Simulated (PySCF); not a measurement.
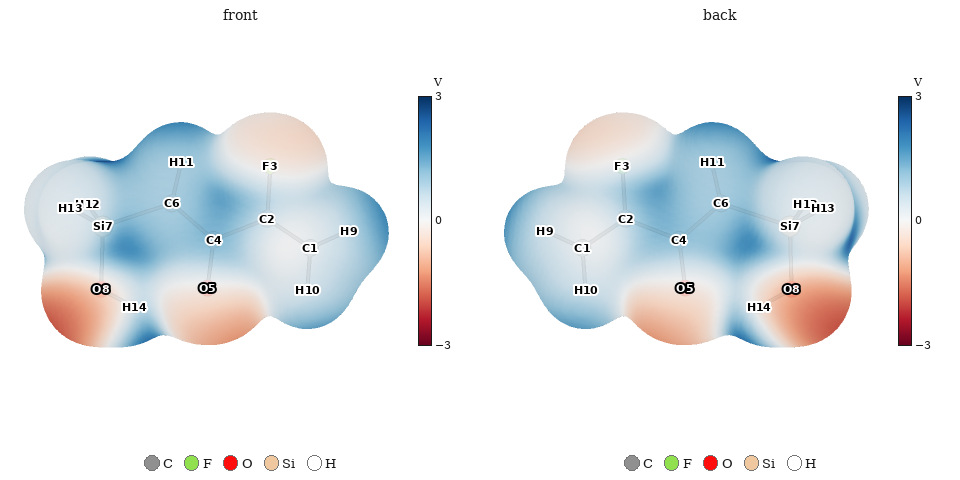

*C4H6FO2Si (SMILES C=C(F)C(=O)[CH][SiH2]O) (doublet). The molecular electrostatic potential painted on the density surface at 0.004 e/bohr³, seen from the front and from behind; red is negative and blue positive.*

Geometry: GFN2-xTB.

The calculation used UKS B3LYP, pcH-1 on C F H O Si, non-relativistic, mean-field spin-orbit, GIAO in PySCF 2.14.0, density-fitted response routines.

The calculation's input:

```
{"job": {"kind": "epr", "basis": "pcH-1"}, "charge": 0, "multiplicity": 2}
C     -2.792567     0.800847    -0.126015
C     -1.788693     0.103539     0.390097
F     -2.023082    -0.777028     1.389983
C     -0.373822     0.201007    -0.058260
O     -0.077695     1.036053    -0.930107
C      0.574652    -0.679166     0.524387
Si     2.377621    -0.652700    -0.001254
O      2.606954     0.475801    -1.125947
H     -3.802164     0.688436     0.226721
H     -2.592421     1.496960    -0.919401
H      0.215822    -1.367783     1.272495
H      2.681185    -1.973904    -0.557574
H      3.167943    -0.332794     1.190086
H      1.825590     0.980258    -1.391961
```

Command:

```sh
OMP_NUM_THREADS=1 python probes_run.py task.json out
```

> Which sites attract a positive test charge, and which a negative one?

A positive charge is drawn to the negative regions and a negative charge to the positive ones. The most negative region (about −1.8 V) lies over O8, the most positive (about +2.4 V) over Si7. O8 is a likely acceptor of a hydrogen bond.

Timing: the PySCF run behind this (14 atoms in its input) took 1.7 min of wall time on one thread of Arm Neoverse V1, with a peak memory of 1.1 GiB. The host was shared with other jobs, which can slow a run.
